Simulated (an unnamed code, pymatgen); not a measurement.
# What cell gives these lines?

Radiation: Fe Kα (mean) X-rays, λ = 1.93735 Å. One phase. Its formula is Sr3Al. Its calculated density is 3.11 g/cm³.

The pattern is calculated, not measured: kinematic powder X-ray diffraction, neutral independent atoms without anomalous dispersion, Lorentz-polarisation factor of an unpolarised beam without monochromator (pymatgen; no thermal factor). Listed are lines of intensity 0.1 or more between 5° and 120°.

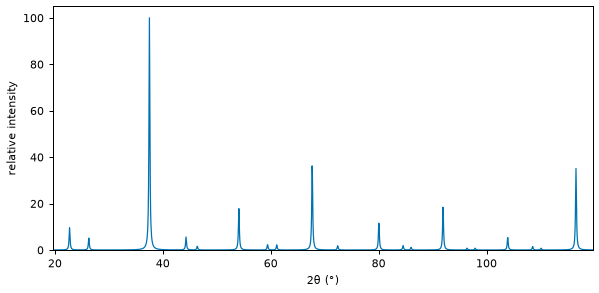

| 2θ (°) | d (Å) | I |
| --- | --- | --- |
| 22.712 | 4.9196 | 9.7 |
| 26.284 | 4.2605 | 5.2 |
| 37.512 | 3.0126 | 100.0 |
| 44.301 | 2.5692 | 5.6 |
| 46.383 | 2.4598 | 1.6 |
| 54.094 | 2.1303 | 17.8 |
| 59.409 | 1.9549 | 2.4 |
| 61.114 | 1.9054 | 2.2 |
| 67.686 | 1.7393 | 37.2 |
| 72.414 | 1.6399 | 1.8 |
| 80.043 | 1.5063 | 12.1 |
| 84.528 | 1.4403 | 1.9 |
| 86.014 | 1.4202 | 1.2 |
| 91.941 | 1.3473 | 18.7 |
| 96.396 | 1.2994 | 0.8 |
| 97.889 | 1.2846 | 0.8 |
| 103.924 | 1.2299 | 5.6 |
| 108.553 | 1.1932 | 1.5 |
| 110.122 | 1.1817 | 0.8 |
| 116.578 | 1.1387 | 35.1 |

Find the lattice, the cell and the symmetry.

Take 1/d² = (2 sin θ/λ)² for each line. The values are whole multiples N of one number, 0.013773 Å⁻², so the metric is cubic with N = h² + k² + l².

```
 2θ (°)  1/d² (Å⁻²)   N       hkl  a = d√N (Å)
 22.712     0.04132   3       111       8.5209
 26.284     0.05509   4       200       8.5209
 37.512     0.11018   8       220       8.5210
 44.301     0.15150  11       311       8.5209
 46.383     0.16528  12       222       8.5209
 54.094     0.22036  16       400       8.5210
 59.409     0.26168  19       331       8.5209
 61.114     0.27545  20       420       8.5210
 67.686     0.33054  24       422       8.5210
 72.414     0.37186  27  511, 333       8.5210
 80.043     0.44072  32       440       8.5210
 84.528     0.48205  35       531       8.5210
 86.014     0.49582  36  442, 600       8.5210
 91.941     0.55091  40       620       8.5210
 96.396     0.59222  43       533       8.5210
 97.889     0.60600  44       622       8.5210
103.924     0.66109  48       444       8.5210
108.553     0.70241  51  551, 711       8.5210
110.122     0.71618  52       640       8.5210
116.578     0.77127  56       642       8.5210
```

Cell: a = 8.5210 Å; volume 618.7 Å³.

All indices obey h, k, l all odd or all even, so the lattice is face-centred (F). The space group sets no further condition on zones or rows. Absences alone leave F23, Fm-3, F432, F-43m and Fm-3m; intensities must choose among them.

Z = ρV/(1.6605 M) = 3.11 × 618.7/(1.6605 × 289.84) = 4.00, so Z = 4.

The structure behind the pattern is Sr₃Al in Fm-3m (no. 225):

```
site  atom    x    y    z
  8c    Sr  1/4  1/4  3/4
  4b    Sr  1/2    0    0
  4a    Al    0    0    0
```

A made-up structure: cell and coordinates come from a PBE relaxation of a made-up starting structure.

What the underlying runs cost (Sr3Al), all on 4 threads of Intel Xeon 6975P-C (Granite Rapids), shared host:

| program | run | level | atoms | k-mesh | cutoff | wall time |
| --- | --- | --- | --- | --- | --- | --- |
| pymatgen | X-ray powder pattern | – | – | – | – | 1.4 s |
| unnamed code | cell relaxation | PBE | 4 | 6×6×6 | 420 eV | 1.4 s |

[Logs are printed without paths, hosts, clocks, repeated set-up lines and the standing remarks that a program may print on its own settings, such as how far it seeks lower states.]

[A formula made up here can match a known compound.]
